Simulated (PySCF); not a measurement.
# CH2N2 (cyanamide): levels of theory compared

Wanted: a comparison of 4 runs (M06-L/def2-TZVP, PBE0/def2-TZVP, TPSS/def2-TZVP, wB97M-V/def2-TZVP) of CH2N2 (cyanamide). 

Program for the calculation: PySCF 2.14.0.

1 further run of the same task is left out (set aside as unsound or not needed).

## (1) Starting point

CH2N2 has 5 atoms, charge 0, and is taken as a singlet. As SMILES, `N#CN`. Geometry: relaxed at PBE0-D4/def2-TZVP.

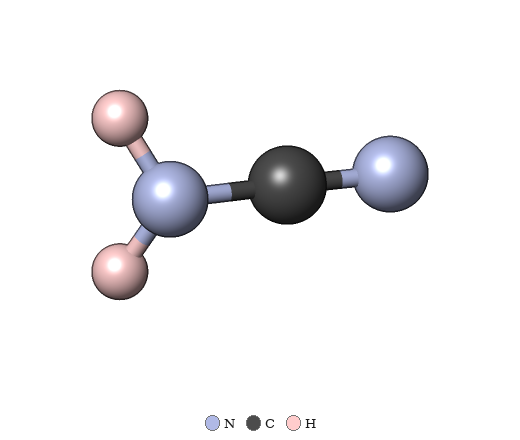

Viewed from a chosen angle; nitrogen light blue, carbon dark grey, hydrogen pink.

## (2) A single-point energy at M06-L/def2-TZVP (run 1)

The input, run.py:

```python
# N#CN
from pyscf import gto, dft

mol = gto.M(
    atom='''
N      0.846238    -2.400935     2.542645
C      0.409579    -0.989801     0.937966
N     -0.015042     0.593072    -0.980144
H     -1.700754     0.387602    -1.845582
H      0.459997     2.410062    -0.654922
''',
    unit='bohr',
    spin=0,
    verbose=3,
    basis='def2-tzvp',
    charge=0,
    max_memory=1860,
)

myscf = dft.RKS(mol)
myscf.xc = 'm06-l'
myscf.conv_tol = 1e-10
myscf.grids.level = 5
myscf.kernel()
if not myscf.converged:
    myscf = myscf.newton().run(myscf.mo_coeff, myscf.mo_occ)

e_final = myscf.e_tot
print(f'total energy: {e_final:.8f} hartree')
```

On the command line:

```sh
OMP_NUM_THREADS=1 python run.py
```

Standard output:

```text
converged SCF energy = -148.826541136094
total energy: -148.82654114 hartree
```

It took 42 s on 1 thread of Arm Neoverse N1, shared host; peak memory 0.59 GiB.

## (3) A single-point energy at PBE0/def2-TZVP (run 2)

The input, input.py:

```python
from pyscf import gto, dft

mol = gto.M(
    atom='''
N      0.846238    -2.400935     2.542645
C      0.409579    -0.989801     0.937966
N     -0.015042     0.593072    -0.980144
H     -1.700754     0.387602    -1.845582
H      0.459997     2.410062    -0.654922
''',
    basis='def2-tzvp',
    spin=0,
    max_memory=1860,
    verbose=3,
    unit='bohr',
)

mf = dft.RKS(mol)
mf.xc = 'pbe0'
mf.grids.level = 5
mf.conv_tol = 1e-10
mf.kernel()
if not mf.converged:
    mf = mf.newton().run(mf.mo_coeff, mf.mo_occ)

etot = mf.e_tot
print('E = %.10f Eh' % etot)
```

On the command line:

```sh
OMP_NUM_THREADS=1 python input.py
```

Standard output:

```text
converged SCF energy = -148.671900495343
E = -148.6719004953 Eh
```

It took 20 s on 1 thread of Arm Neoverse N1, shared host; peak memory 0.52 GiB.

Run 3 isn't shown in full; the table further down has it.

## (4) A single-point energy at wB97M-V/def2-TZVP (run 4)

The input, job.py:

```python
from pyscf import gto, dft

mol = gto.M(
    atom=[
    ('N', (0.447810, -1.270520, 1.345510)),
    ('C', (0.216740, -0.523780, 0.496350)),
    ('N', (-0.007960, 0.313840, -0.518670)),
    ('H', (-0.900000, 0.205110, -0.976640)),
    ('H', (0.243420, 1.275350, -0.346570)),
],
    max_memory=1860,
    verbose=3,
    basis='def2-tzvp',
)

calc0 = dft.RKS(mol)
calc0.xc = 'wb97m-v'
calc0.grids.level = 5
calc0.conv_tol = 1e-10
calc0.nlcgrids.level = 1
calc0.kernel()
if not calc0.converged:
    calc0 = calc0.newton().run(calc0.mo_coeff, calc0.mo_occ)

energy = calc0.e_tot
print('E(%s) = %.9f' % ('WB97M-V', energy))
```

On the command line:

```sh
OMP_NUM_THREADS=1 python job.py
```

Standard output:

```text
converged SCF energy = -148.797854443489
E(WB97M-V) = -148.797854443
```

Wall time 98 s (1 thread of Arm Neoverse N1, shared host); peak memory 0.59 GiB.

## (5) All runs side by side

```tsv
run	level	nlc grid	energy (Eh)	dipole moment (D)	HOMO energy (eV)	LUMO energy (eV)	wall time
1	M06-L/def2-TZVP	–	-148.826541	4.63	-6.81	0.13	42 s
2	PBE0/def2-TZVP	–	-148.671900	4.67	-8.02	0.17	20 s
3	TPSS/def2-TZVP	–	-148.867181	4.62	-6.67	-0.44	43 s
4	wB97M-V/def2-TZVP	1	-148.797854	4.64	-10.32	1.59	98 s
```

## (6) What came out

```
            quantity          value
 run 4: total energy  -148.79785 Eh
run 4: dipole moment         4.64 D
  run 4: HOMO energy      -10.32 eV
  run 4: LUMO energy        1.59 eV
run 4: HOMO–LUMO gap       11.90 eV
```

In words: The dipole moment (its size) runs from 4.62 D (TPSS/def2-TZVP) to 4.67 D (PBE0/def2-TZVP). The HOMO–LUMO gap runs from 6.23 eV (TPSS/def2-TZVP) to 11.90 eV (wB97M-V/def2-TZVP). Totals of different functionals can't be ranked against each other. All runs together took 3.4 min, the longest 98 s.
